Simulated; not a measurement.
# A look at 68P₂O₅–32SrO (mol %) glass

A 68P₂O₅–32SrO (mol %) glass at 2.84 g/cm³. The cell comes from a melt at 4000 K, run with the pair potential of Pedone and co-workers (2006) and cooled to 300 K at 50 K/ps. After that the atoms were relaxed with RPBE in the fixed cell. At this density RPBE finds a pressure of 2.5 GPa: the cell would rather grow. The frame is the periodic cell; solids at its faces reach over the edge.

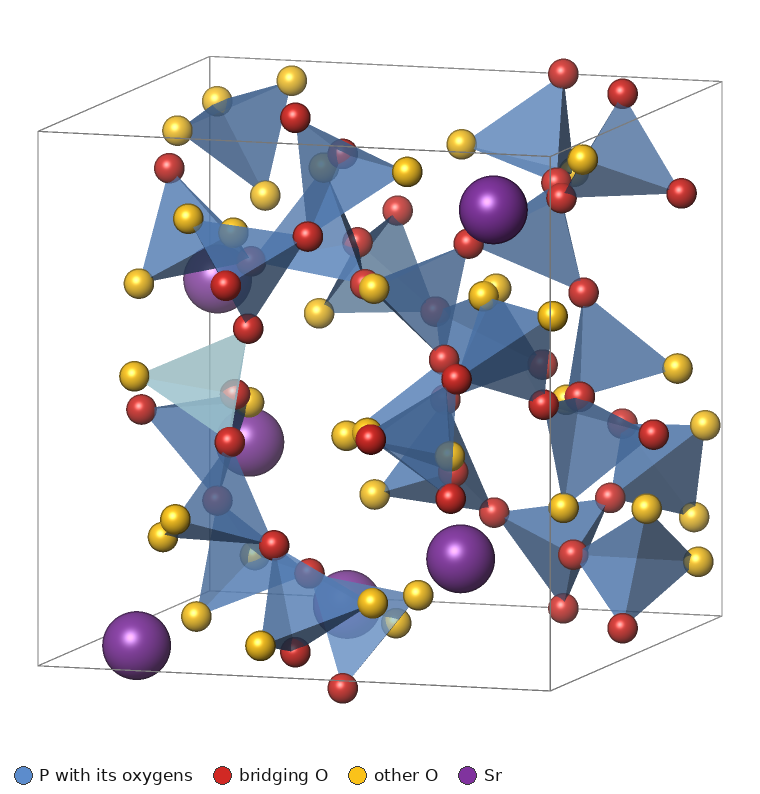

Each solid has a P atom inside and that atom's oxygens at its corners. 33 of the 71 oxygens (red) bridge: they belong to two or more such atoms. The other 38 (yellow) don't. Neighbouring polyhedra share one corner each, never an edge. From a yellow oxygen the nearest Sr is 3.0 Å away on average, from a red one 4.2 Å: Sr sits where the network is cut.

Values given without a source come from calculations.

Run time: 12 min on 4 threads of Arm Neoverse N1, shared host (relaxation of atoms, RPBE, Sr6P26O71, 103 atoms, k-mesh 1×1×1, cutoff 420 eV).
